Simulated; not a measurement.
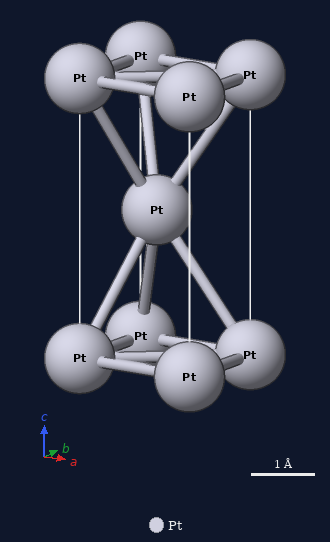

The structure as given in the input (ball-and-stick view of the cell of the calculation, seen slightly off an axis). Near neighbours in the crystal (not all of them lie inside the picture): Pt has 12 Pt at 2.77 Å.

# Single-point calculation, with input and output: Pt

The run: single-point calculation of Pt (P6₃/mmc, 2 atoms in the cell). Method and program: DFT PBE, scalar-relativistic, plane waves, PAW, no spin polarisation.

The structure was built on a prototype by a generator; it need not be a known phase.

**The input**
```yaml
crystal:
  lattice:
    - [2.773131, 0.0, 0.0]
    - [-1.386566, 2.401602, 0.0]
    - [0.0, 0.0, 4.528505]
  atoms:
    - { symbol: Pt, position: [0.0, 0.0, 0.0] }
    - { symbol: Pt, position: [0.33333333, 0.66666667, 0.5] }
basis:
  ecutwfc: 420
kpoints:
  mp_grid: { grid: [6, 6, 4] }
hamiltonian:
  xc: pbe
scf:
  occupations: { method: gaussian, width: 0.1 }
output:
  forces: true
  stress: true
  eigenvalues: true
```

Launch command:
```bash
dft run input.yaml --threads 1 --pin off --max-ram 2560MiB --backend cpu --events-out ev --progress --plain --runs-dir out
```

**Log**
```
Engine: dft, x86_64-unknown-linux-gnu
Pseudopotentials: kind: paw
Pseudopotential: Pt, paw, valence charge 18, recommended cutoff 420 eV (normal), Pt.paw
Functional definition: PBE
  parameter kappa = 0.804
  parameter beta = 0.06672455060314922
  exchange = pbe_x(kappa = kappa, mu = beta*pi^2/3)
  correlation = pbe_c(beta = beta)
Crystal: 2 atoms, lattice volume = 30.160 Å³
Basis set: ecut = 420 eV, 591 PW (Γ), exchange–correlation on 40×40×64 points (8 copies of the dense FFT grid, shifted against one another)
Bands: 22, of which v1, the nominal top of the filled ones, is band 18 counted from 1 (17 counted from 0)
Symmetry: 24 space group operations
Space group: P63/mmc (ITA 194), of the structure as read, at distance tolerance 3.1e-5 Å
k-points: 21 of 144
Non-local potential: Pt, projectors of the file, l = 0: 3, l = 1: 2, l = 2: 2, l = 3: 1
PAW form: soft (Blöchl's): semilocal exchange-correlation on the pseudo side does not see the compensation charge
PAW one-centre angular grid: Pt, 590 points (default); XC on 64 Gauss nodes
Initial density: superposition of atomic densities (neutral atoms: chi_scale 0, normalization atom), corrected by the library's trained network
Initial wavefunctions: pseudopotential atomic-orbital guess
Functional: x = pbe(κ = 0.804, μ = 0.2195149727645171), c = pbe(β = 0.06672455060314922)
SCF iter   1: F=—  HF=-25045.914072 eV  |F-HF|=—  |Δ(HF+E_count)|=         —  Δρ=7.16e-3  dr2=3.61e-3  ethr=1.77e-3  ⟨swp⟩=4.9  Hψ=1774  notcnv=0
preconditioner: auto → Kerker (q_TF=auto, 2.810 Å⁻¹)  [metal: Δε(μ)=0.074 eV  Ē_g=9.436 eV  σ=0.100 eV  W_gap=0.39  n_scr=10 (ndim 8)  ℏωp=30.2 eV  f_vac=0.000  D(μ)=4.26/eV (n_scr^D=66)]
SCF iter   2: F=—  HF=-25045.916964 eV  |F-HF|=—  |Δ(HF+E_count)|=   2.89e-3  Δρ=3.89e-3  dr2=1.15e-3  ethr=1.00e-5  ⟨swp⟩=2.0  Hψ=804  notcnv=0
SCF iter   3: F=—  HF=-25045.917688 eV  |F-HF|=—  |Δ(HF+E_count)|=   7.24e-4  Δρ=3.64e-4  dr2=1.93e-5  ethr=3.20e-6  ⟨swp⟩=2.0  Hψ=623  notcnv=0
SCF iter   4: F=—  HF=-25045.917695 eV  |F-HF|=—  |Δ(HF+E_count)|=   7.44e-6  Δρ=7.29e-5  dr2=1.07e-6  ethr=5.37e-8  ⟨swp⟩=2.1  Hψ=676  notcnv=0
iter 5 did not close the SCF: its close was put off for the readings that it lacked (scf_convergence_deferred on its scf_iter line)
SCF iter   5: F=-25045.917695 eV  HF=-25045.917695 eV  |F-HF|=2.00e-8  |Δ(HF+E_count)|=   2.43e-7  Δρ=1.83e-5  dr2=8.40e-8  ethr=2.99e-9  ⟨swp⟩=2.5  Hψ=733  notcnv=0
SCF iter   6: F=-25045.917695 eV  HF=-25045.917695 eV  |F-HF|=6.95e-10  |Δ(HF+E_count)|=   4.90e-9  Δρ=4.33e-6  dr2=4.29e-9  ethr=2.33e-10  ⟨swp⟩=2.3  Hψ=1615  notcnv=0
SCF 1 converged in 6 iterations: F = -25045.917695 eV  dr2 = 4.29e-9
  greatest PAW one-centre occupation: 1.000 electrons in one spin orbital (limit 2), on the Pt atom at site 1 (counted from 0), in its partial waves of l = 0
```

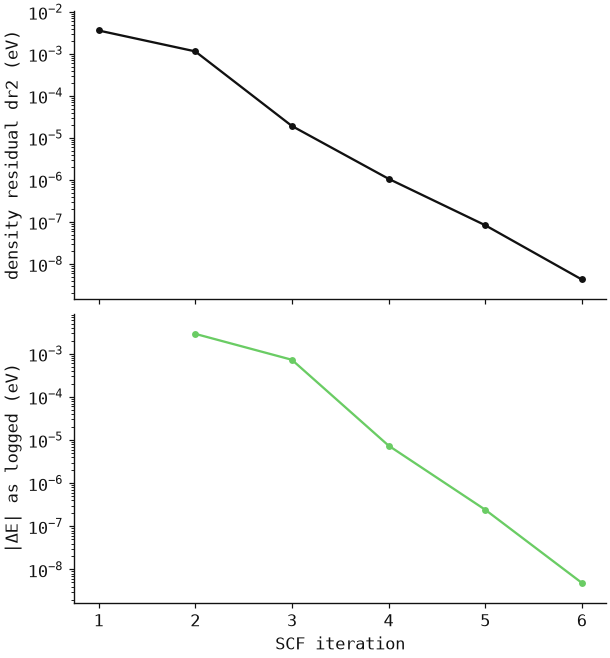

Convergence of the self-consistent field: density residual dr2 and size of the energy change against the SCF iteration. The residual falls at every step.

```
SCF converged after 6 iterations
Free energy (F): -25045.917695 eV
Harris-Foulkes:  -25045.917695 eV  (|F-HF|=6.95e-10)
Internal energy: -25045.896331 eV  (E = F + TS)
E sigma→0 (E₀):  -25045.907013 eV
Entropy (-TS):   -0.021365 eV (-10.682 meV/atom)
Fermi energy:    23.408045 eV
--- Per-component energies (eV) ---
  E_band       = -256.039194
  E_kinetic    = 1277.021341
  E_local      = -2923.310760  (includes V_loc(G=0)·N_el)
  E_nonlocal   = 399.748284
  E_hartree    = 1087.114159
  E_xc         = -524.319787
  E_vxc        = -606.725859  (∫ρ·V_xc dr)
  E_paw        = -18908.083135  (= ΣΔE_a)
  E_vpaw       = -576.998558  (= ΣTr[D̂ρ^β])
  E_aug_tail   = 0.000397  (compensation charges beyond the density's cutoff)
  E_ewald      = -5454.066829
  E_smearing   = -0.021365  (= −TS)
  E_closure    = 0.000000  (closes the sum)
  Σ components = -25045.917695   (vs F -25045.917695, Δ=0.00e0)
--- Forces (eV/Å), atoms counted from 1 ---
  atom   1  Pt     0.00000000    -0.00000000     0.00000000
  atom   2  Pt    -0.00000000     0.00000000    -0.00000000
  max |Σ_I F_I| component: 2.78e-17 eV/Å
--- Stress (GPa, compression-positive) ---
        6.673982      -0.000000      -0.000000
       -0.000000       6.673982      -0.000000
       -0.000000      -0.000000      19.621094
  P = ⅓ Tr σ = 10.9897 GPa (109.897 kbar)
--- Band table (eV; the first three rows and the last of 21) ---
  k-point 0: bands = ["-75.0809", "-75.0476", "-29.5334", "-29.1569", "-29.1569", "-29.0878", "-29.0878", "-29.0586", "13.1733", "16.0638", "19.5942", "19.7360", "19.7360", "20.2428", "20.2428", "20.9826", "20.9826", "22.9174", "23.0977", "23.0977", "29.1780", "38.0982"]
  k-point 1: bands = ["-75.0760", "-75.0524", "-29.4654", "-29.1468", "-29.1468", "-29.1298", "-29.0979", "-29.0979", "13.7869", "16.0236", "19.3822", "19.5884", "19.5884", "20.0034", "20.0034", "20.9192", "21.5431", "21.5431", "23.0055", "23.0055", "32.2463", "37.4044"]
  k-point 2: bands = ["-75.0642", "-75.0642", "-29.2992", "-29.2992", "-29.1224", "-29.1224", "-29.1224", "-29.1224", "15.2260", "15.2260", "19.2973", "19.2973", "19.6452", "19.6452", "19.6452", "19.6452", "22.4632", "22.4632", "22.4632", "22.4632", "36.7856", "36.7856"]
  k-point 20: bands = ["-75.0392", "-75.0392", "-29.4604", "-29.4604", "-29.3757", "-29.3757", "-29.1612", "-29.1612", "17.7367", "17.7367", "18.5060", "18.5060", "19.5295", "19.5295", "20.9352", "20.9352", "23.1348", "23.1348", "29.8695", "29.8695", "30.2176", "30.2176"]
```

**Results in brief**

| quantity | value |
| --- | --- |
| outcome | converged |
| space group (tolerance 0.01 Å) | P6₃/mmc (194) |
| electrons treated | 36 |
| free energy | −25045.9177 eV |
| Fermi energy | 23.408 eV |
| gap on the k-point mesh | none (metallic) |
| pressure | 10.99 GPa |
| largest force (length of the vector) | under 0.001 eV/Å |
| hardware | 1 thread of Intel Xeon @ 2.50GHz (Skylake/Cascade Lake), 189 GiB of memory available, shared host |
| wall time | 3.6 s |
| peak memory | 0.29 GiB |

Spin–orbit coupling is left out, which matters for Pt.
